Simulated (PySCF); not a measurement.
# TMS (C4H12Si): NMR shifts in solvents, part 2 of 2

PySCF 2.14.0. Atoms count from 0. The steps go on from the part before.

## Step 8: Nuclear shieldings: wB97X/pcSseg-1 in dichloromethane

What the job is given:

```
{"job": {"kind": "nmr", "xc": "wB97X", "basis": "pcSseg-1", "solvent": "dichloromethane", "pop": false}, "charge": 0, "multiplicity": 1}
C     -0.406572    -1.213421    -1.419378
Si    -0.001168    -0.000673    -0.001754
C      0.008130     1.785545    -0.675355
C     -1.319794    -0.154927     1.370252
C      1.716091    -0.415535     0.721562
H     -1.379676    -1.003559    -1.853159
H     -0.418731    -2.241638    -1.070248
H      0.327027    -1.147965    -2.217335
H      0.242457     2.501867     0.106393
H     -0.958122     2.057909    -1.089187
H      0.746490     1.907664    -1.462097
H     -2.312057     0.075313     0.994143
H     -1.350945    -1.160472     1.779082
H     -1.116988     0.525824     2.191677
H      1.746276    -1.426357     1.117085
H      2.493128    -0.336762    -0.032799
H      1.977455     0.259220     1.531210
```

Level: GIAO wB97X/pcSseg-1 NMR shielding, non-relativistic, IEF-PCM dichloromethane.

The program printed:

```text
coarse grid: 13408 points
cycle   1  E = -449.0452182636  dE =  1.789e-01  |g| = 3.257e-01  |ddm| = 3.332e+00
cycle   2  E = -449.0666328994  dE = -2.141e-02  |g| = 1.849e-01  |ddm| = 3.958e-01
cycle   3  E = -449.0748115821  dE = -8.179e-03  |g| = 2.323e-02  |ddm| = 1.399e-01
cycle   4  E = -449.0750110667  dE = -1.995e-04  |g| = 1.618e-03  |ddm| = 4.759e-02
cycle   5  E = -449.0750123655  dE = -1.299e-06  |g| = 4.722e-04  |ddm| = 6.091e-03
final grid: 121224 points
cycle   6  E = -449.1115699094  dE = -1.122e-04  |g| = 3.163e-03  |ddm| = 2.634e-02
cycle   7  E = -449.1115722928  dE = -2.383e-06  |g| = 1.089e-03  |ddm| = 4.063e-03
cycle   8  E = -449.1115725181  dE = -2.253e-07  |g| = 3.858e-04  |ddm| = 1.148e-03
cycle   9  E = -449.1115725634  dE = -4.524e-08  |g| = 9.012e-05  |ddm| = 5.663e-04
cycle  10  E = -449.1115725660  dE = -2.618e-09  |g| = 1.779e-05  |ddm| = 1.436e-04
cycle  11  E = -449.1115725662  dE = -1.879e-10  |g| = 5.607e-06  |ddm| = 6.454e-05
converged SCF energy = -449.1115725662

GIAO shielding tensors (ppm)
atom      isotropic    diamagn.    paramagn.     s11        s22        s33       span
  0 C      190.405     255.094     -64.690    187.601    187.674    195.939      8.337
  1 Si     356.921     880.092    -523.171    356.620    356.891    357.252      0.632
  2 C      190.367     255.107     -64.740    187.534    187.639    195.928      8.395
  3 C      190.369     255.091     -64.722    187.553    187.608    195.946      8.393
  4 C      190.369     255.102     -64.733    187.525    187.636    195.944      8.419
  5 H       31.785      31.796      -0.010     27.425     29.142     38.790     11.366
  6 H       31.783      31.791      -0.008     27.419     29.134     38.796     11.377
  7 H       31.786      31.799      -0.014     27.427     29.144     38.786     11.359
  8 H       31.790      31.817      -0.027     27.432     29.149     38.789     11.357
  9 H       31.788      31.807      -0.019     27.433     29.140     38.791     11.358
 10 H       31.791      31.813      -0.022     27.434     29.146     38.792     11.358
 11 H       31.790      31.805      -0.015     27.430     29.139     38.801     11.370
 12 H       31.786      31.802      -0.015     27.428     29.137     38.794     11.366
 13 H       31.788      31.815      -0.027     27.434     29.151     38.778     11.344
 14 H       31.789      31.810      -0.021     27.435     29.139     38.793     11.358
 15 H       31.790      31.810      -0.020     27.430     29.143     38.797     11.367
 16 H       31.791      31.821      -0.030     27.436     29.152     38.786     11.350
```

It took 15 s on 1 thread, shared host.

Key values: δ C0 0.0, Si1 0.0, H5 0.00 ppm (means over like atoms).

## Step 9: NMR shieldings: X3LYP/pcSseg-1 in dichloromethane

The job, as its differences from that of step 8:

```diff
@@ -1,2 +1,2 @@
-{"job": {"kind": "nmr", "xc": "wB97X", "basis": "pcSseg-1", "solvent": "dichloromethane", "pop": false}, "charge": 0, "multiplicity": 1}
+{"job": {"kind": "nmr", "xc": "X3LYP", "basis": "pcSseg-1", "solvent": "dichloromethane", "pop": false}, "charge": 0, "multiplicity": 1}
 C     -0.406572    -1.213421    -1.419378
```

With the program's defaults for keys left out, this is: GIAO X3LYP/pcSseg-1 NMR shielding, non-relativistic, IEF-PCM dichloromethane.

The program printed:

```text
coarse grid: 13408 points
cycle   1  E = -448.9066639809  dE =  1.115e-02  |g| = 6.476e-01  |ddm| = 3.440e+00
cycle   2  E = -448.8737658949  dE =  3.290e-02  |g| = 7.307e-01  |ddm| = 1.073e+00
cycle   3  E = -449.0139399816  dE = -1.402e-01  |g| = 1.090e-02  |ddm| = 5.987e-01
cycle   4  E = -449.0139683612  dE = -2.838e-05  |g| = 6.774e-03  |ddm| = 2.479e-02
cycle   5  E = -449.0139810433  dE = -1.268e-05  |g| = 2.947e-04  |ddm| = 8.904e-03
cycle   6  E = -449.0139810596  dE = -1.627e-08  |g| = 7.173e-05  |ddm| = 4.648e-04
final grid: 121224 points
cycle   7  E = -449.0501809608  dE = -2.552e-05  |g| = 6.880e-03  |ddm| = 1.744e-02
cycle   8  E = -449.0501770881  dE =  3.873e-06  |g| = 7.907e-03  |ddm| = 1.195e-02
cycle   9  E = -449.0501930646  dE = -1.598e-05  |g| = 2.378e-04  |ddm| = 6.221e-03
cycle  10  E = -449.0501930717  dE = -7.035e-09  |g| = 6.477e-05  |ddm| = 2.642e-04
cycle  11  E = -449.0501930726  dE = -8.946e-10  |g| = 1.458e-05  |ddm| = 9.551e-05
converged SCF energy = -449.0501930726

GIAO shielding tensors (ppm)
atom      isotropic    diamagn.    paramagn.     s11        s22        s33       span
  0 C      182.973     253.294     -70.320    179.543    179.631    189.746     10.203
  1 Si     335.060     880.446    -545.387    334.742    335.037    335.399      0.657
  2 C      182.938     253.308     -70.370    179.480    179.592    189.742     10.262
  3 C      182.941     253.293     -70.352    179.508    179.556    189.759     10.250
  4 C      182.940     253.301     -70.360    179.471    179.593    189.757     10.286
  5 H       31.790      31.693       0.097     27.690     29.290     38.391     10.701
  6 H       31.788      31.689       0.099     27.685     29.283     38.396     10.711
  7 H       31.791      31.697       0.093     27.693     29.293     38.387     10.694
  8 H       31.795      31.714       0.081     27.697     29.297     38.390     10.693
  9 H       31.793      31.704       0.088     27.698     29.288     38.391     10.693
 10 H       31.796      31.710       0.086     27.700     29.295     38.393     10.693
 11 H       31.795      31.702       0.092     27.696     29.288     38.401     10.705
 12 H       31.792      31.700       0.091     27.694     29.285     38.396     10.701
 13 H       31.792      31.711       0.081     27.699     29.299     38.378     10.679
 14 H       31.794      31.708       0.086     27.700     29.287     38.394     10.694
 15 H       31.795      31.707       0.088     27.696     29.291     38.397     10.701
 16 H       31.796      31.717       0.079     27.701     29.300     38.387     10.686
```

It took 11 s on 1 thread, shared host.

In short: δ C0 0.0, Si1 0.0, H5 0.00 ppm (means over like atoms).

## Step 10: Nuclear shieldings: PW91/pcSseg-1 in dichloromethane

The job, as its differences from that of step 9:

```diff
@@ -1,2 +1,2 @@
-{"job": {"kind": "nmr", "xc": "X3LYP", "basis": "pcSseg-1", "solvent": "dichloromethane", "pop": false}, "charge": 0, "multiplicity": 1}
+{"job": {"kind": "nmr", "xc": "PW91", "basis": "pcSseg-1", "solvent": "dichloromethane", "pop": false}, "charge": 0, "multiplicity": 1}
 C     -0.406572    -1.213421    -1.419378
```

Method: GIAO PW91/pcSseg-1 NMR shielding, non-relativistic, IEF-PCM dichloromethane.

The program printed:

```text
coarse grid: 13408 points
cycle   1  E = -448.8267308846  dE = -2.003e-02  |g| = 8.470e-01  |ddm| = 3.518e+00
cycle   2  E = -448.5952166731  dE =  2.315e-01  |g| = 1.225e+00  |ddm| = 1.848e+00
cycle   3  E = -449.0142469659  dE = -4.190e-01  |g| = 2.735e-02  |ddm| = 1.208e+00
cycle   4  E = -449.0144032290  dE = -1.563e-04  |g| = 1.605e-02  |ddm| = 5.285e-02
cycle   5  E = -449.0144806914  dE = -7.746e-05  |g| = 9.923e-04  |ddm| = 2.168e-02
cycle   6  E = -449.0144807401  dE = -4.872e-08  |g| = 2.906e-04  |ddm| = 6.528e-04
final grid: 121224 points
cycle   7  E = -449.0556706464  dE = -3.047e-05  |g| = 1.155e-02  |ddm| = 2.728e-02
cycle   8  E = -449.0556281650  dE =  4.248e-05  |g| = 1.722e-02  |ddm| = 2.342e-02
cycle   9  E = -449.0557047642  dE = -7.660e-05  |g| = 3.976e-04  |ddm| = 1.421e-02
cycle  10  E = -449.0557047843  dE = -2.011e-08  |g| = 1.019e-04  |ddm| = 4.368e-04
cycle  11  E = -449.0557047870  dE = -2.715e-09  |g| = 2.688e-05  |ddm| = 1.632e-04
cycle  12  E = -449.0557047872  dE = -1.750e-10  |g| = 1.109e-05  |ddm| = 3.339e-05
converged SCF energy = -449.0557047872

GIAO shielding tensors (ppm)
atom      isotropic    diamagn.    paramagn.     s11        s22        s33       span
  0 C      182.282     253.437     -71.155    178.607    178.695    189.546     10.939
  1 Si     327.645     881.841    -554.196    327.319    327.627    327.990      0.671
  2 C      182.247     253.448     -71.202    178.543    178.658    189.540     10.997
  3 C      182.253     253.434     -71.181    178.575    178.624    189.559     10.985
  4 C      182.251     253.442     -71.190    178.535    178.662    189.557     11.022
  5 H       31.629      31.541       0.088     27.566     29.142     38.178     10.612
  6 H       31.627      31.538       0.089     27.562     29.135     38.184     10.622
  7 H       31.630      31.545       0.084     27.569     29.145     38.174     10.605
  8 H       31.634      31.561       0.072     27.574     29.150     38.178     10.604
  9 H       31.632      31.552       0.079     27.575     29.141     38.179     10.603
 10 H       31.635      31.558       0.077     27.576     29.147     38.181     10.604
 11 H       31.634      31.550       0.083     27.572     29.140     38.189     10.617
 12 H       31.631      31.548       0.082     27.571     29.138     38.184     10.613
 13 H       31.631      31.558       0.073     27.575     29.151     38.166     10.591
 14 H       31.633      31.555       0.077     27.577     29.140     38.181     10.605
 15 H       31.634      31.555       0.079     27.572     29.144     38.185     10.612
 16 H       31.635      31.564       0.071     27.577     29.152     38.175     10.598
```

Wall time 10 s (1 thread, shared host).

In short: δ C0 0.0, Si1 0.0, H5 0.00 ppm (means over like atoms).

## Step 11: Nuclear shieldings: HF/pcSseg-1 in dimethylsulfoxide

The job, as its differences from that of step 10:

```diff
@@ -1,2 +1,2 @@
-{"job": {"kind": "nmr", "xc": "PW91", "basis": "pcSseg-1", "solvent": "dichloromethane", "pop": false}, "charge": 0, "multiplicity": 1}
+{"job": {"kind": "nmr", "xc": "HF", "basis": "pcSseg-1", "solvent": "dimethylsulfoxide", "pop": false}, "charge": 0, "multiplicity": 1}
 C     -0.406572    -1.213421    -1.419378
```

Method: GIAO HF/pcSseg-1 NMR shielding, non-relativistic, IEF-PCM dimethylsulfoxide.

The program printed:

```text
final grid: 121224 points
cycle   1  E = -447.3438420985  dE =  3.438e-01  |g| = 3.427e-01  |ddm| = 3.248e+00
cycle   2  E = -447.3875978254  dE = -4.376e-02  |g| = 8.514e-02  |ddm| = 4.412e-01
cycle   3  E = -447.3910073503  dE = -3.410e-03  |g| = 1.333e-02  |ddm| = 1.596e-01
cycle   4  E = -447.3910672131  dE = -5.986e-05  |g| = 3.088e-03  |ddm| = 1.899e-02
cycle   5  E = -447.3910721408  dE = -4.928e-06  |g| = 7.627e-04  |ddm| = 6.625e-03
cycle   6  E = -447.3910724294  dE = -2.886e-07  |g| = 2.059e-04  |ddm| = 1.367e-03
cycle   7  E = -447.3910724554  dE = -2.598e-08  |g| = 2.520e-05  |ddm| = 5.261e-04
cycle   8  E = -447.3910724558  dE = -4.358e-10  |g| = 5.068e-06  |ddm| = 6.765e-05
converged SCF energy = -447.3910724558

GIAO shielding tensors (ppm)
atom      isotropic    diamagn.    paramagn.     s11        s22        s33       span
  0 C      194.289     255.056     -60.767    192.209    192.281    198.378      6.169
  1 Si     393.129     876.438    -483.310    392.837    393.092    393.456      0.619
  2 C      194.257     255.072     -60.815    192.154    192.244    198.374      6.221
  3 C      194.257     255.057     -60.800    192.169    192.214    198.388      6.219
  4 C      194.257     255.067     -60.809    192.143    192.241    198.388      6.245
  5 H       32.130      32.113       0.016     27.562     29.371     39.455     11.893
  6 H       32.127      32.109       0.018     27.557     29.364     39.460     11.903
  7 H       32.130      32.118       0.012     27.565     29.374     39.451     11.886
  8 H       32.135      32.136      -0.001     27.570     29.380     39.453     11.883
  9 H       32.132      32.125       0.007     27.571     29.369     39.456     11.885
 10 H       32.135      32.131       0.004     27.572     29.376     39.457     11.885
 11 H       32.135      32.124       0.011     27.569     29.369     39.466     11.897
 12 H       32.130      32.121       0.010     27.566     29.366     39.459     11.893
 13 H       32.133      32.134      -0.001     27.573     29.382     39.443     11.870
 14 H       32.133      32.129       0.004     27.573     29.368     39.458     11.886
 15 H       32.135      32.129       0.005     27.569     29.373     39.461     11.892
 16 H       32.136      32.139      -0.003     27.574     29.383     39.451     11.877
```

It took 6 s on 1 thread, shared host.

In short: δ C0 0.0, Si1 0.0, H5 0.00 ppm (means over like atoms).

## Step 12: Shielding tensors: LDA/pcSseg-1 in dimethylsulfoxide

The job, as its differences from that of step 11:

```diff
@@ -1,2 +1,2 @@
-{"job": {"kind": "nmr", "xc": "HF", "basis": "pcSseg-1", "solvent": "dimethylsulfoxide", "pop": false}, "charge": 0, "multiplicity": 1}
+{"job": {"kind": "nmr", "xc": "LDA", "basis": "pcSseg-1", "solvent": "dimethylsulfoxide", "pop": false}, "charge": 0, "multiplicity": 1}
 C     -0.406572    -1.213421    -1.419378
```

Level: GIAO LDA/pcSseg-1 NMR shielding, non-relativistic, IEF-PCM dimethylsulfoxide.

The program printed:

```text
coarse grid: 13408 points
cycle   1  E = -446.2154231145  dE = -1.664e-02  |g| = 8.770e-01  |ddm| = 3.517e+00
cycle   2  E = -445.9541783708  dE =  2.612e-01  |g| = 1.291e+00  |ddm| = 1.817e+00
cycle   3  E = -446.4128851218  dE = -4.587e-01  |g| = 2.869e-02  |ddm| = 1.197e+00
cycle   4  E = -446.4131061525  dE = -2.210e-04  |g| = 1.032e-02  |ddm| = 4.376e-02
cycle   5  E = -446.4131331101  dE = -2.696e-05  |g| = 1.112e-03  |ddm| = 1.409e-02
cycle   6  E = -446.4131334543  dE = -3.442e-07  |g| = 2.496e-04  |ddm| = 1.613e-03
final grid: 121224 points
cycle   7  E = -446.4561655955  dE = -3.217e-05  |g| = 5.592e-03  |ddm| = 2.070e-02
cycle   8  E = -446.4561548986  dE =  1.070e-05  |g| = 8.554e-03  |ddm| = 1.116e-02
cycle   9  E = -446.4561736027  dE = -1.870e-05  |g| = 2.873e-04  |ddm| = 6.798e-03
cycle  10  E = -446.4561736175  dE = -1.474e-08  |g| = 8.860e-05  |ddm| = 3.831e-04
cycle  11  E = -446.4561736194  dE = -1.882e-09  |g| = 2.314e-05  |ddm| = 1.204e-04
cycle  12  E = -446.4561736195  dE = -1.162e-10  |g| = 9.232e-06  |ddm| = 2.579e-05
converged SCF energy = -446.4561736195

GIAO shielding tensors (ppm)
atom      isotropic    diamagn.    paramagn.     s11        s22        s33       span
  0 C      184.373     254.588     -70.215    180.008    180.099    193.013     13.005
  1 Si     314.007     882.091    -568.084    313.660    313.991    314.370      0.710
  2 C      184.330     254.598     -70.268    179.932    180.057    193.002     13.071
  3 C      184.337     254.585     -70.248    179.965    180.023    193.024     13.059
  4 C      184.336     254.595     -70.259    179.926    180.059    193.023     13.097
  5 H       31.239      31.117       0.121     26.956     28.655     38.105     11.149
  6 H       31.237      31.114       0.123     26.951     28.648     38.111     11.160
  7 H       31.239      31.121       0.118     26.958     28.658     38.100     11.142
  8 H       31.244      31.137       0.106     26.964     28.663     38.104     11.140
  9 H       31.241      31.128       0.112     26.964     28.653     38.104     11.140
 10 H       31.244      31.134       0.111     26.966     28.660     38.107     11.141
 11 H       31.243      31.126       0.116     26.961     28.652     38.115     11.155
 12 H       31.240      31.124       0.116     26.960     28.651     38.110     11.149
 13 H       31.241      31.135       0.106     26.966     28.665     38.092     11.126
 14 H       31.242      31.131       0.111     26.966     28.652     38.108     11.141
 15 H       31.243      31.131       0.112     26.962     28.656     38.111     11.149
 16 H       31.244      31.140       0.104     26.967     28.665     38.101     11.134
```

It took 7.4 s on 1 thread, shared host.

This run: δ C0 0.0, Si1 0.0, H5 0.00 ppm (means over like atoms).

## Step 13: Nuclear shieldings: PBE/pcSseg-1 in dimethylsulfoxide

The job, as its differences from that of step 12:

```diff
@@ -1,2 +1,2 @@
-{"job": {"kind": "nmr", "xc": "LDA", "basis": "pcSseg-1", "solvent": "dimethylsulfoxide", "pop": false}, "charge": 0, "multiplicity": 1}
+{"job": {"kind": "nmr", "xc": "PBE", "basis": "pcSseg-1", "solvent": "dimethylsulfoxide", "pop": false}, "charge": 0, "multiplicity": 1}
 C     -0.406572    -1.213421    -1.419378
```

Method: GIAO PBE/pcSseg-1 NMR shielding, non-relativistic, IEF-PCM dimethylsulfoxide.

The program printed:

```text
coarse grid: 13408 points
cycle   1  E = -448.5435462527  dE = -2.450e-02  |g| = 8.374e-01  |ddm| = 3.514e+00
cycle   2  E = -448.3266994463  dE =  2.168e-01  |g| = 1.201e+00  |ddm| = 1.756e+00
cycle   3  E = -448.7260656793  dE = -3.994e-01  |g| = 2.524e-02  |ddm| = 1.135e+00
cycle   4  E = -448.7262076515  dE = -1.420e-04  |g| = 1.352e-02  |ddm| = 4.614e-02
cycle   5  E = -448.7262620719  dE = -5.442e-05  |g| = 7.531e-04  |ddm| = 1.817e-02
cycle   6  E = -448.7262621041  dE = -3.224e-08  |g| = 2.842e-04  |ddm| = 7.250e-04
final grid: 121224 points
cycle   7  E = -448.7660593312  dE = -1.808e-05  |g| = 1.489e-02  |ddm| = 2.890e-02
cycle   8  E = -448.7659903114  dE =  6.902e-05  |g| = 2.209e-02  |ddm| = 2.974e-02
cycle   9  E = -448.7661159082  dE = -1.256e-04  |g| = 5.717e-04  |ddm| = 1.779e-02
cycle  10  E = -448.7661159409  dE = -3.277e-08  |g| = 1.112e-04  |ddm| = 5.405e-04
cycle  11  E = -448.7661159444  dE = -3.425e-09  |g| = 2.755e-05  |ddm| = 1.770e-04
cycle  12  E = -448.7661159445  dE = -1.776e-10  |g| = 1.256e-05  |ddm| = 3.401e-05
converged SCF energy = -448.7661159445

GIAO shielding tensors (ppm)
atom      isotropic    diamagn.    paramagn.     s11        s22        s33       span
  0 C      183.579     253.791     -70.212    179.916    180.003    190.817     10.901
  1 Si     330.292     881.689    -551.397    329.967    330.273    330.635      0.669
  2 C      183.544     253.802     -70.258    179.852    179.966    190.813     10.961
  3 C      183.549     253.788     -70.239    179.883    179.932    190.832     10.949
  4 C      183.549     253.796     -70.247    179.845    179.970    190.831     10.986
  5 H       31.612      31.554       0.058     27.499     29.108     38.228     10.729
  6 H       31.610      31.550       0.059     27.495     29.101     38.234     10.739
  7 H       31.612      31.558       0.055     27.502     29.111     38.224     10.722
  8 H       31.617      31.574       0.043     27.507     29.116     38.228     10.721
  9 H       31.614      31.565       0.050     27.508     29.107     38.228     10.720
 10 H       31.618      31.570       0.047     27.509     29.113     38.230     10.721
 11 H       31.616      31.563       0.054     27.505     29.106     38.239     10.734
 12 H       31.614      31.561       0.053     27.504     29.104     38.233     10.730
 13 H       31.614      31.571       0.043     27.509     29.117     38.216     10.707
 14 H       31.616      31.568       0.047     27.510     29.105     38.232     10.722
 15 H       31.616      31.568       0.049     27.505     29.109     38.235     10.729
 16 H       31.618      31.577       0.041     27.510     29.118     38.225     10.715
```

Run time: 10 s. Hardware: 1 thread, shared host.

Key values: δ C0 0.0, Si1 0.0, H5 0.00 ppm (means over like atoms).

## Step 14: Side by side: NMR shifts

Isotropic shieldings (ppm), means over like atoms, with basis size and wall time:

| run | C0 | H5 | Si1 | functions | time |
| --- | --- | --- | --- | --- | --- |
| wB97X-D/pcSseg-1 in dichloromethane | 187.9 | 31.81 | 350.5 | 152 | 15 s |
| LC-wPBE/pcSseg-1 in dichloromethane | 191.8 | 31.76 | 356.6 | 152 | 14 s |
| HSE06/pcSseg-1 in dichloromethane | 187.0 | 31.70 | 346.2 | 152 | 15 s |
| revPBE/pcSseg-1 in dichloromethane | 183.5 | 31.75 | 336.2 | 152 | 10 s |
| OLYP/pcSseg-1 in dichloromethane | 184.1 | 31.72 | 344.4 | 152 | 10 s |
| HCTH407/pcSseg-1 in dichloromethane | 184.4 | 31.65 | 343.2 | 152 | 11 s |
| wB97X/pcSseg-1 in dichloromethane | 190.4 | 31.79 | 356.9 | 152 | 15 s |
| X3LYP/pcSseg-1 in dichloromethane | 182.9 | 31.79 | 335.1 | 152 | 11 s |
| PW91/pcSseg-1 in dichloromethane | 182.3 | 31.63 | 327.6 | 152 | 10 s |
| HF/pcSseg-1 in dimethylsulfoxide | 194.3 | 32.13 | 393.1 | 152 | 6 s |
| LDA/pcSseg-1 in dimethylsulfoxide | 184.3 | 31.24 | 314.0 | 152 | 7.4 s |
| PBE/pcSseg-1 in dimethylsulfoxide | 183.6 | 31.61 | 330.3 | 152 | 10 s |

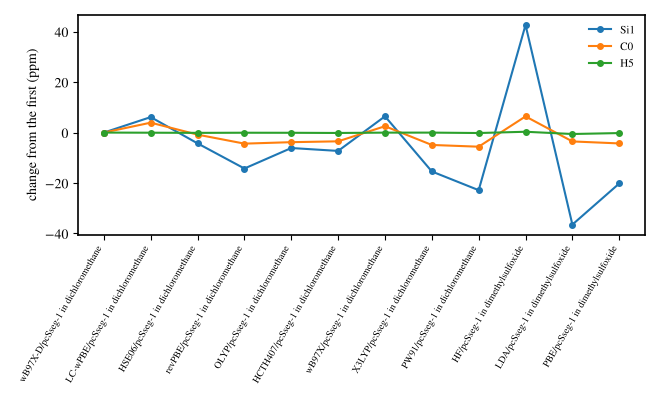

How the tabulated atoms move from run to run.

## Step 15: Results

The summary covers parts 1 to 2.

| quantity | value |
| --- | --- |
| shieldings of C, H, Si (wB97X-D/pcSseg-1, dichloromethane, a mean where the table joins atoms) | C0 187.9, H5 31.8, Si1 350.5 ppm |
| range of the shielding of Si1 | 314.0 to 393.1 ppm |

What this shows: Across the 12 runs the shielding of Si1 moves most, between 314.0 (LDA/pcSseg-1 in dimethylsulfoxide) and 393.1 ppm (HF/pcSseg-1 in dimethylsulfoxide).
